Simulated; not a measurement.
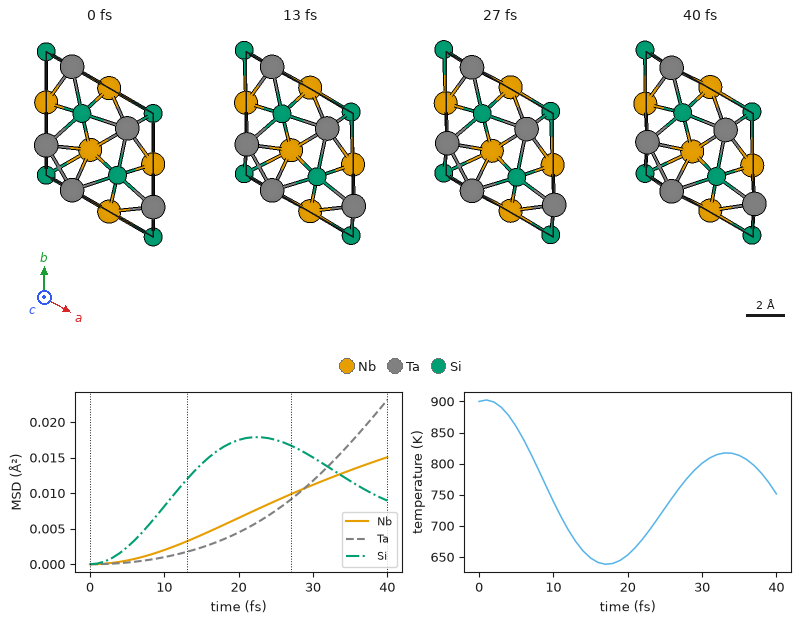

Molecular dynamics of a 9-atom cell of TaNbSi, 40 fs long. Frames and the history of the run. A ball-and-stick model of the simulation cell, seen along the c axis. Bonds to atoms that aren't drawn are left out.

All numbers below come from DFT, PAW plane waves, PBE. Settings: plane-wave cutoff 420 eV; k-point mesh 3 × 3 × 4; Gaussian smearing 0.1 eV; Nosé-Hoover thermostat (NVT); set temperature 900 K; time step 1 fs.

What happens in this trajectory?

Answer. The mean temperature in the second half is 761 K (standard deviation 52 K). The potential energy in the second half lies on average 17.1 meV per atom above the first frame. In the second half of the run the atoms are, in the root-mean-square, this far from where they began (common drift taken out): Si 0.12 Å, Ta 0.11 Å, Nb 0.10 Å. The run lasts only 40 fs, too short to tell vibration from diffusion.

Limits of the set-up: the k-point mesh may be coarse for a cell with partly filled bands.

The run took 53 s on 2 threads of AMD EPYC 9R45 96-Core Processor (Zen 5), on a shared host, peak memory 0.64 GiB.
